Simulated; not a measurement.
**Run report: BSiNH6, geometry relaxation**

The run: geometry relaxation of BSiNH6. Method and program: RKS PBE-D4/6-31G*.

It belongs to a series of runs on one base structure; here: end point A relaxed. Figures and captions count atoms from 1; the log counts them from 0 in places.

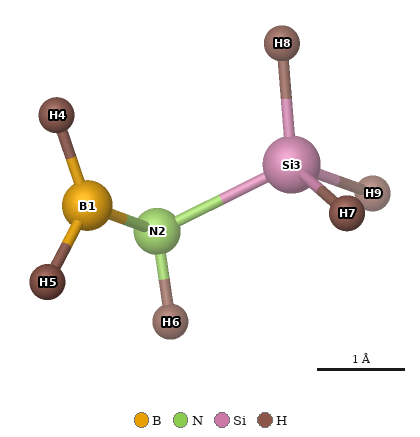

Fig. 1: The input geometry (ball-and-stick view, seen at a tilt; atoms are numbered from 1 in the order of the input). Bond lengths as drawn: B–H 1.14 to 1.21 Å, B–N 1.50 Å, H–N 1.06 Å, H–Si 1.42 to 1.53 Å and N–Si 1.77 Å.

### Input file
```yaml
crystal:
  periodic: [false, false, false]
  atoms:
    - { symbol: B, position_ang: [-0.6354, 0.6856, -1.0937] }
    - { symbol: "N", position_ang: [-0.489, 0.6696, 0.402] }
    - { symbol: Si, position_ang: [0.4134, -0.8119, 0.753] }
    - { symbol: H, position_ang: [-1.2841, -0.0641, -1.6518] }
    - { symbol: H, position_ang: [-0.2161, 1.6092, -1.7522] }
    - { symbol: H, position_ang: [0.121, 1.4967, 0.6661] }
    - { symbol: H, position_ang: [1.7597, -0.7825, 0.0579] }
    - { symbol: H, position_ang: [-0.2847, -1.98, 0.3462] }
    - { symbol: H, position_ang: [0.7036, -0.8688, 2.2555] }
basis:
  gaussian: { orbitals: "6-31G*" }
hamiltonian:
  xc: pbe
  dispersion: d4
relax:
  f_tol: 0.015
  max_steps: 40
```

Launched with:
```bash
dft run input.yaml --threads 1 --pin off --max-ram 2048MiB --backend cpu --events-out ev --progress --plain --runs-dir out
```

### What the program printed
```
The last accepted step is kept in [file] (removed where the run ends without a failure and the disk answers)
Engine: dft, x86_64-unknown-linux-gnu
Functional definition: PBE
  parameter kappa = 0.804
  parameter beta = 0.06672455060314922
  exchange = pbe_x(kappa = kappa, mu = beta*pi^2/3)
  correlation = pbe_c(beta = beta)
799 factors; their error is unknown
mean field evaluation 1: about -10127.7689 eV, gradient 5.3e1 eV
mean field evaluation 2: about -10100.4470 eV, gradient 1.1e2 eV
mean field evaluation 4: about -10133.7576 eV, gradient 5.5e0 eV
mean field evaluation 8: about -10133.8454 eV, gradient 3.4e-2 eV
mean field evaluation 16: about -10133.7828 eV, gradient 1.1e-5 eV
mean field -10133.78281607 eV, -372.4096495659 hartree, gradient 1.1e-5 eV, S^2 0.000000; 0 other end points of the search recorded, 0 dependent functions left out
the calculation of the forces begins
reference -10133.78284835 eV, -372.4096507523 hartree; 16, 16 occupied and 45, 45 virtual orbitals, 799 factors
relax step   1: F+E_penalty+E_count = -10133.92633312 eV  Δ(F+E_penalty+E_count) = +0.000e0 eV  max|allowed force component| = 2.301e0 eV/Å  Δτ_max = 0.0000 Å  (24 SCF iters, accepted)
these checks for a lower state are left out or cut short: starts, cluster_reference, orbital_swaps, neighbouring_geometries, increment
799 factors; their error is unknown
mean field -10134.09027094 eV, -372.4209483240 hartree, gradient 1.2e-5 eV, S^2 0.000000; 0 other end points of the search recorded, 0 dependent functions left out
[... from here on the field's lines of each further geometry are left out, up to the last ...]
relax step   2: F+E_penalty+E_count = -10134.23320946 eV  Δ(F+E_penalty+E_count) = -3.069e-1 eV  max|allowed force component| = 1.706e0 eV/Å  Δτ_max = 0.1976 Å  (31 SCF iters, accepted)
relax step   3: F+E_penalty+E_count = -10134.44169225 eV  Δ(F+E_penalty+E_count) = -2.085e-1 eV  max|allowed force component| = 9.767e-1 eV/Å  Δτ_max = 0.1881 Å  (27 SCF iters, accepted)
relax step   4: F+E_penalty+E_count = -10134.60099996 eV  Δ(F+E_penalty+E_count) = -1.593e-1 eV  max|allowed force component| = 6.231e-1 eV/Å  Δτ_max = 0.1996 Å  (26 SCF iters, accepted)
relax step   5: F+E_penalty+E_count = -10134.69069840 eV  Δ(F+E_penalty+E_count) = -8.970e-2 eV  max|allowed force component| = 2.564e-1 eV/Å  Δτ_max = 0.1992 Å  (25 SCF iters, accepted)
relax step   6: F+E_penalty+E_count = -10134.72122824 eV  Δ(F+E_penalty+E_count) = -3.053e-2 eV  max|allowed force component| = 2.614e-1 eV/Å  Δτ_max = 0.1885 Å  (30 SCF iters, accepted)
relax step   7: F+E_penalty+E_count = -10134.70603178 eV  Δ(F+E_penalty+E_count) = +1.520e-2 eV  max|allowed force component| = 2.627e-1 eV/Å  Δτ_max = 0.1996 Å  (25 SCF iters, rejected (line search))
relax step   8: F+E_penalty+E_count = -10134.73405042 eV  Δ(F+E_penalty+E_count) = -1.282e-2 eV  max|allowed force component| = 2.840e-2 eV/Å  Δτ_max = 0.0998 Å  (24 SCF iters, accepted)
relax step   9: F+E_penalty+E_count = -10134.73557876 eV  Δ(F+E_penalty+E_count) = -1.528e-3 eV  max|allowed force component| = 1.785e-2 eV/Å  Δτ_max = 0.0567 Å  (25 SCF iters, accepted)
relax step  10: F+E_penalty+E_count = -10134.73541223 eV  Δ(F+E_penalty+E_count) = +1.665e-4 eV  max|allowed force component| = 1.275e-1 eV/Å  Δτ_max = 0.1467 Å  (26 SCF iters, rejected (line search))
relax step  11: F+E_penalty+E_count = -10134.72565117 eV  Δ(F+E_penalty+E_count) = +9.928e-3 eV  max|allowed force component| = 5.502e-1 eV/Å  Δτ_max = 0.0528 Å  (25 SCF iters, rejected (line search))
relax step  12: F+E_penalty+E_count = -10134.73614402 eV  Δ(F+E_penalty+E_count) = -5.653e-4 eV  max|allowed force component| = 7.735e-3 eV/Å  Δτ_max = 0.0264 Å  (26 SCF iters, accepted)
relax step  13: F+E_penalty+E_count = -10134.73697954 eV  Δ(F+E_penalty+E_count) = -8.355e-4 eV  max|allowed force component| = 3.313e-2 eV/Å  Δτ_max = 0.0732 Å  (24 SCF iters, accepted)
relax step  14: F+E_penalty+E_count = -10134.73499479 eV  Δ(F+E_penalty+E_count) = +1.985e-3 eV  max|allowed force component| = 1.526e-1 eV/Å  Δτ_max = 0.0538 Å  (25 SCF iters, rejected (line search))
relax step  15: F+E_penalty+E_count = -10134.73716948 eV  Δ(F+E_penalty+E_count) = -1.899e-4 eV  max|allowed force component| = 1.997e-2 eV/Å  Δτ_max = 0.0262 Å  (26 SCF iters, accepted)
the calculation of the forces begins
reference -10134.59706177 eV, -372.4395725435 hartree; 16, 16 occupied and 45, 45 virtual orbitals, 799 factors
relax step  16: F+E_penalty+E_count = -10134.73722444 eV  Δ(F+E_penalty+E_count) = -5.496e-5 eV  max|allowed force component| = 1.445e-2 eV/Å  Δτ_max = 0.0145 Å  (27 SCF iters, accepted)
799 factors; their error is unknown
mean field evaluation 128: about -10106.2171 eV, gradient 1.0e2 eV
```

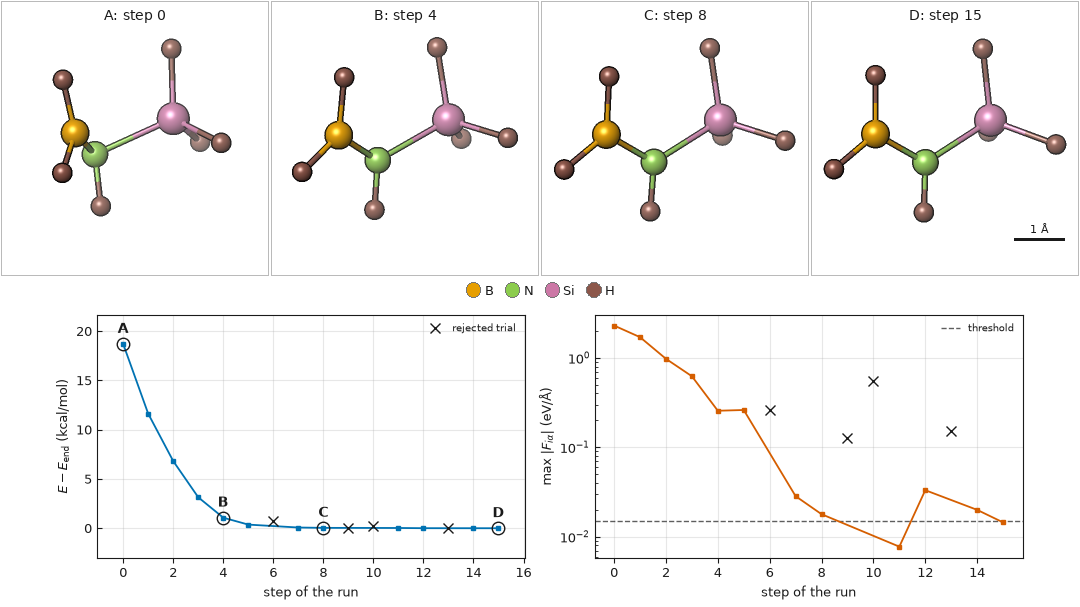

Fig. 2: Frames of the relaxation (ball-and-stick view, seen at a tilt) above the curves, on which the letters mark them (the first geometry is step 0 here and step 1 in the log).

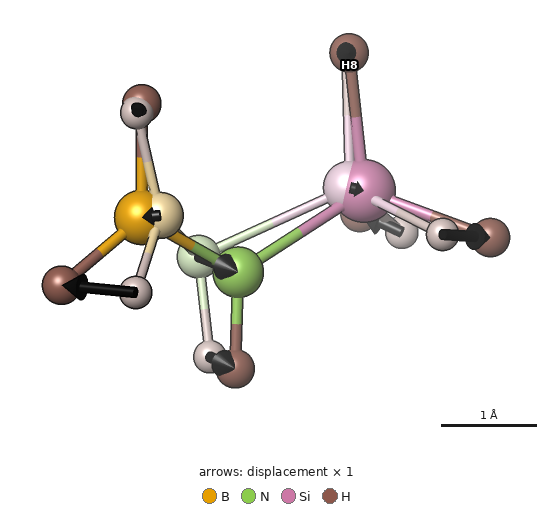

Fig. 3: Start (faint) and end (solid) with the displacements as black arrows, at true length (ball-and-stick view, seen at a tilt). The two geometries are laid on each other by the best rigid fit. The energy falls by 18.7 kcal/mol in 15 geometry steps. The largest force component goes from 2.3 to 0.014 eV/Å. The line search rejected the trial steps at points 6, 9, 10, 13 (counted from 0) and went back. H5 moves most after the best rigid fit: 0.88 Å. By element the largest moves are H 0.88 Å, N 0.71 Å, B 0.20 Å, Si 0.15 Å. Among the contacts that change: B1–N2 1.503 → 1.412 Å, Si3–H8 1.420 → 1.494 Å, B1–H4 1.138 → 1.207 Å, N2–H6 1.061 → 1.024 Å. Among the angles that change: B1–N2–Si3 104.8° → 126.6°, B1–N2–H6 107.2° → 116.7°, Si3–N2–H6 108.1° → 116.7°. (Atoms are counted from 1 in the order of the input.)

```
mean field -10134.59702818 eV, -372.4395713089 hartree, gradient 2.6e-5 eV, S^2 0.000000; 1 other end points of the search recorded, 0 dependent functions left out
the calculation of the forces begins
reference -10134.59706177 eV, -372.4395725435 hartree; 16, 16 occupied and 45, 45 virtual orbitals, 799 factors
Total energy: -10134.73725803 eV, -372.4447246610 hartree
Atom 0 at    -0.793548     0.811051    -1.088235 Å, force    -0.006457    -0.002633     0.014410 eV/Å
Atom 1 at     0.099372     0.654587    -0.005130 Å, force    -0.000185     0.000189    -0.014454 eV/Å
Atom 2 at     0.550050    -0.866602     0.779884 Å, force     0.006689    -0.004643     0.005918 eV/Å
Atom 3 at    -1.323931    -0.169256    -1.551808 Å, force     0.005518     0.006507     0.002031 eV/Å
Atom 4 at    -1.006723     1.918451    -1.519990 Å, force     0.004854    -0.000982    -0.004661 eV/Å
Atom 5 at     0.531782     1.507378     0.361692 Å, force    -0.006448    -0.007930    -0.000134 eV/Å
Atom 6 at     2.029416    -1.104718     0.673718 Å, force    -0.009026     0.002927     0.002991 eV/Å
Atom 7 at    -0.197387    -1.961997     0.092702 Å, force     0.001577     0.008782     0.003381 eV/Å
Atom 8 at     0.199369    -0.835094     2.240168 Å, force     0.003478    -0.002217    -0.009482 eV/Å
Dipole moment:     0.218554     0.063862     0.246636 e Å
```

### Trajectory as extended XYZ (Å, eV, eV/Å), 16 frames, from step=1 to step=16
```
9
Properties=species:S:1:pos:R:3:forces:R:3 step=1 energy=-10133.92633
B    -0.6354    0.6856   -1.0937    0.3700   2.0101   2.2882
N    -0.4890    0.6696    0.4020    0.9605   0.7979  -2.3006
Si    0.4134   -0.8119    0.7530    1.2446   0.9415   1.3242
H    -1.2841   -0.0641   -1.6518   -0.7944  -1.7241  -0.6134
H    -0.2161    1.6092   -1.7522    0.1106   0.1197   0.2238
H     0.1210    1.4967    0.6661   -0.7823  -0.8354  -0.0954
H     1.7597   -0.7825    0.0579   -0.1058  -0.1325   0.1172
H    -0.2847   -1.9800    0.3462   -0.9007  -1.1659  -0.4839
H     0.7036   -0.8688    2.2555   -0.1026  -0.0113  -0.4601
9
Properties=species:S:1:pos:R:3:forces:R:3 step=2 energy=-10134.23321
B    -0.7445    0.7948   -1.0761    1.0069  -1.0712   0.9308
N    -0.4267    0.6906    0.3605    0.3067   0.5964  -1.7059
Si    0.4328   -0.8127    0.7596    0.2903   0.2527   0.4223
H    -1.1634   -0.2201   -1.6394   -0.1204   0.5287   0.3254
H    -0.2753    1.6917   -1.7392   -0.5712   0.3318   0.1658
H     0.1361    1.5138    0.6565   -0.4462  -0.3049   0.0650
H     1.7816   -0.8485    0.0833   -0.0761  -0.0580   0.0602
H    -0.3470   -1.9828    0.3335   -0.3228  -0.3018  -0.1480
H     0.6948   -0.8729    2.2443   -0.0672   0.0262  -0.1156
9
Properties=species:S:1:pos:R:3:forces:R:3 step=3 energy=-10134.44169
B    -0.6808    0.7823   -1.1079   -0.0371  -0.3334   0.1900
N    -0.3581    0.6793    0.2980    0.5284   0.2181  -0.9767
Si    0.4543   -0.8294    0.7879   -0.0451  -0.0265  -0.0266
H    -1.1631   -0.2257   -1.6582    0.3411   0.6461   0.2858
H    -0.4204    1.8114   -1.7368   -0.3719  -0.3906   0.3603
H     0.1360    1.5170    0.6454   -0.2496  -0.1501   0.0555
H     1.8096   -0.9183    0.1358   -0.0391  -0.0639   0.0780
H    -0.3691   -1.9965    0.3487   -0.0474   0.0423   0.0150
H     0.6799   -0.8662    2.2703   -0.0793   0.0581   0.0188
9
Properties=species:S:1:pos:R:3:forces:R:3 step=4 energy=-10134.60100
B    -0.6913    0.7778   -1.1056    0.0565   0.0774   0.1225
N    -0.2171    0.6917    0.2353    0.1418  -0.0979  -0.6231
Si    0.4817   -0.8501    0.7733   -0.0191   0.1860   0.1639
H    -1.1204   -0.2379   -1.6305    0.1484   0.2665   0.0670
H    -0.6114    1.8433   -1.6886   -0.2564  -0.1770   0.0910
H     0.1858    1.5557    0.6177   -0.0462  -0.1695   0.0468
H     1.8695   -1.0129    0.2156   -0.0295  -0.0693   0.0780
H    -0.3766   -1.9770    0.2969   -0.0310   0.0601   0.0005
H     0.5681   -0.8366    2.2689    0.0355  -0.0762   0.0534
9
Properties=species:S:1:pos:R:3:forces:R:3 step=5 energy=-10134.69070
B    -0.7140    0.7956   -1.1210   -0.0157  -0.0287   0.0244
N    -0.1142    0.6755    0.1562    0.1473   0.0696  -0.2564
Si    0.5055   -0.8532    0.7970    0.0031  -0.0661  -0.0438
H    -1.1094   -0.2170   -1.6595    0.0283   0.1394   0.0026
H    -0.7991    1.8889   -1.6397   -0.0896  -0.1192   0.0795
H     0.2682    1.5366    0.5565   -0.0426  -0.0011   0.0764
H     1.9164   -1.0851    0.3294   -0.0149  -0.0188   0.0954
H    -0.3617   -1.9485    0.2656   -0.0106   0.0127   0.0446
H     0.4967   -0.8389    2.2985   -0.0053   0.0122  -0.0227
9
Properties=species:S:1:pos:R:3:forces:R:3 step=6 energy=-10134.72123
B    -0.7365    0.8022   -1.1288    0.0964   0.1261  -0.0087
N     0.0378    0.6616    0.0456   -0.2614  -0.1188   0.0530
Si    0.5372   -0.8679    0.7889    0.0747   0.0402  -0.0636
H    -1.1597   -0.1765   -1.6960    0.0778  -0.0250   0.0389
H    -0.9398    1.9156   -1.5511   -0.0919  -0.0064   0.0188
H     0.2974    1.5244    0.5312    0.1352  -0.0149  -0.0767
H     1.9727   -1.1667    0.4635   -0.0055  -0.0307   0.0486
H    -0.3290   -1.9584    0.2475   -0.0091   0.0183   0.0022
H     0.4083   -0.7805    2.2823   -0.0163   0.0113  -0.0125
9
Properties=species:S:1:pos:R:3:forces:R:3 step=7 energy=-10134.70603 accepted=F
B    -0.7492    0.8209   -1.1207   -0.1631  -0.2229  -0.1305
N     0.0572    0.6515    0.0214    0.2627   0.1388   0.0246
Si    0.5435   -0.8693    0.7853   -0.0109  -0.0456  -0.0645
H    -1.0685   -0.1751   -1.7252   -0.1563   0.0368   0.0089
H    -1.1167    1.9219   -1.4587    0.1712  -0.0023  -0.0241
H     0.4284    1.5072    0.4391   -0.1044   0.0791   0.1912
H     1.9906   -1.2074    0.5448   -0.0610   0.0257  -0.0106
H    -0.3422   -1.9367    0.2286    0.0561  -0.0169  -0.0032
H     0.3452   -0.7592    2.2684    0.0056   0.0073   0.0082
9
Properties=species:S:1:pos:R:3:forces:R:3 step=8 energy=-10134.73405
B    -0.7520    0.8086   -1.1203   -0.0105  -0.0027  -0.0090
N     0.0414    0.6595    0.0377    0.0113  -0.0154   0.0284
Si    0.5414   -0.8670    0.7838    0.0067   0.0096   0.0025
H    -1.1746   -0.1816   -1.6677    0.0049   0.0148   0.0074
H    -0.9882    1.9189   -1.5324   -0.0079  -0.0053  -0.0020
H     0.3823    1.5182    0.4790    0.0090  -0.0002  -0.0149
H     1.9920   -1.1608    0.5251   -0.0145   0.0010   0.0050
H    -0.3068   -1.9516    0.2060    0.0070  -0.0040  -0.0076
H     0.3530   -0.7903    2.2717   -0.0060   0.0023  -0.0099
9
Properties=species:S:1:pos:R:3:forces:R:3 step=9 energy=-10134.73558
B    -0.7645    0.8080   -1.1106   -0.0098   0.0027  -0.0096
N     0.0588    0.6585    0.0264    0.0059  -0.0179   0.0069
Si    0.5446   -0.8663    0.7837   -0.0038   0.0009  -0.0065
H    -1.2179   -0.1791   -1.6370    0.0007   0.0003   0.0091
H    -0.9954    1.9172   -1.5277   -0.0029   0.0053  -0.0035
H     0.4271    1.5172    0.4443    0.0087   0.0090   0.0016
H     2.0041   -1.1464    0.5690    0.0028   0.0012   0.0021
H    -0.2773   -1.9514    0.1700    0.0048  -0.0035  -0.0024
H     0.3088   -0.8039    2.2648   -0.0064   0.0018   0.0024
9
Properties=species:S:1:pos:R:3:forces:R:3 step=10 energy=-10134.73541 accepted=F
B    -0.7964    0.8088   -1.0877    0.0382  -0.0463   0.0832
N     0.1037    0.6547   -0.0052   -0.0271   0.1112  -0.0804
Si    0.5537   -0.8665    0.7801   -0.0016  -0.0452   0.0506
H    -1.3359   -0.1721   -1.5501    0.0619   0.0727   0.0511
H    -1.0079    1.9169   -1.5196    0.0043  -0.0114  -0.0046
H     0.5396    1.5118    0.3568   -0.0663  -0.1275  -0.0498
H     2.0387   -1.1040    0.6845   -0.0932   0.0105  -0.0020
H    -0.1995   -1.9558    0.0811    0.0567   0.0414   0.0436
H     0.1925   -0.8401    2.2432    0.0270  -0.0054  -0.0918
9
Properties=species:S:1:pos:R:3:forces:R:3 step=11 energy=-10134.72565 accepted=F
B    -0.7808    0.8176   -1.1045    0.3284   0.1649   0.3240
N     0.0775    0.6476    0.0176   -0.1815   0.5502  -0.2634
Si    0.5432   -0.8759    0.7798    0.0754   0.0331   0.0870
H    -1.2413   -0.1719   -1.5902   -0.1805  -0.1943  -0.1760
H    -1.0118    1.9295   -1.5424    0.0706  -0.1938   0.1411
H     0.4707    1.5124    0.4209   -0.0878  -0.3018  -0.0830
H     2.0150   -1.1283    0.6012   -0.0409  -0.0284   0.0249
H    -0.2479   -1.9717    0.1436   -0.0002   0.0181  -0.0003
H     0.2637   -0.8055    2.2569    0.0164  -0.0481  -0.0544
9
Properties=species:S:1:pos:R:3:forces:R:3 step=12 energy=-10134.73614
B    -0.7705    0.8087   -1.1064   -0.0037   0.0001  -0.0021
N     0.0669    0.6579    0.0204    0.0022  -0.0077   0.0011
Si    0.5457   -0.8664    0.7828   -0.0017   0.0015  -0.0024
H    -1.2385   -0.1778   -1.6206   -0.0015   0.0004   0.0050
H    -0.9978    1.9175   -1.5267   -0.0013   0.0031  -0.0016
H     0.4477    1.5158    0.4292    0.0050   0.0020  -0.0010
H     2.0097   -1.1387    0.5892    0.0017   0.0010   0.0021
H    -0.2624   -1.9535    0.1545    0.0038  -0.0004  -0.0022
H     0.2875   -0.8096    2.2606   -0.0046   0.0000   0.0010
9
Properties=species:S:1:pos:R:3:forces:R:3 step=13 energy=-10134.73698
B    -0.7882    0.8094   -1.0933    0.0260  -0.0059   0.0034
N     0.0883    0.6557    0.0041    0.0038   0.0323  -0.0015
Si    0.5493   -0.8661    0.7820   -0.0005  -0.0122   0.0018
H    -1.2962   -0.1739   -1.5763    0.0015   0.0144   0.0173
H    -1.0029    1.9173   -1.5236   -0.0042  -0.0035   0.0036
H     0.5054    1.5112    0.3844   -0.0228  -0.0331  -0.0181
H     2.0249   -1.1161    0.6460   -0.0197   0.0045   0.0044
H    -0.2213   -1.9554    0.1100    0.0118   0.0045   0.0117
H     0.2291   -0.8283    2.2498    0.0041  -0.0010  -0.0227
9
Properties=species:S:1:pos:R:3:forces:R:3 step=14 energy=-10134.73500 accepted=F
B    -0.7844    0.8099   -1.0969   -0.1311   0.0019   0.1526
N     0.1041    0.6539   -0.0084    0.0171   0.0568  -0.0499
Si    0.5510   -0.8671    0.7790    0.0164  -0.0177   0.0215
H    -1.3373   -0.1682   -1.5420    0.0759   0.0191  -0.0345
H    -1.0109    1.9191   -1.5186    0.0544  -0.0186  -0.0344
H     0.5334    1.5084    0.3623   -0.0205  -0.0631  -0.0353
H     2.0325   -1.1039    0.6815   -0.0325   0.0019   0.0008
H    -0.1940   -1.9625    0.0867    0.0150   0.0218   0.0153
H     0.1940   -0.8358    2.2394    0.0054  -0.0020  -0.0362
9
Properties=species:S:1:pos:R:3:forces:R:3 step=15 energy=-10134.73717
B    -0.7920    0.8107   -1.0900    0.0084  -0.0085   0.0053
N     0.0972    0.6550   -0.0035   -0.0104   0.0073  -0.0049
Si    0.5504   -0.8667    0.7793    0.0056  -0.0070   0.0175
H    -1.3163   -0.1705   -1.5598    0.0105   0.0140   0.0093
H    -1.0048    1.9183   -1.5216   -0.0031   0.0002   0.0004
H     0.5209    1.5092    0.3711   -0.0052  -0.0200  -0.0128
H     2.0288   -1.1095    0.6662   -0.0159   0.0036  -0.0030
H    -0.2057   -1.9608    0.0990    0.0084   0.0117   0.0033
H     0.2099   -0.8320    2.2423    0.0017  -0.0012  -0.0151
9
Properties=species:S:1:pos:R:3:forces:R:3 step=16 energy=-10134.73722
B    -0.7935    0.8111   -1.0882   -0.0065  -0.0026   0.0144
N     0.0994    0.6546   -0.0051   -0.0002   0.0002  -0.0145
Si    0.5501   -0.8666    0.7799    0.0067  -0.0046   0.0059
H    -1.3239   -0.1693   -1.5518    0.0055   0.0065   0.0020
H    -1.0067    1.9185   -1.5200    0.0049  -0.0010  -0.0047
H     0.5318    1.5074    0.3617   -0.0064  -0.0079  -0.0001
H     2.0294   -1.1047    0.6737   -0.0090   0.0029   0.0030
H    -0.1974   -1.9620    0.0927    0.0016   0.0088   0.0034
H     0.1994   -0.8351    2.2402    0.0035  -0.0022  -0.0095
```

### Results in brief

```json
{"quantity": "outcome", "value": "converged"}
{"quantity": "total energy", "value": "−10134.7373 eV"}
{"quantity": "mean-field energy", "value": "−10134.5971 eV"}
{"quantity": "largest force (length of the vector) at the end", "value": "0.016 eV/Å"}
{"quantity": "hardware", "value": "1 thread of Intel Xeon @ 2.90GHz (Ice Lake), 64 GiB of memory available, shared host"}
{"quantity": "wall time", "value": "30 s"}
{"quantity": "peak memory", "value": "0.14 GiB"}
```
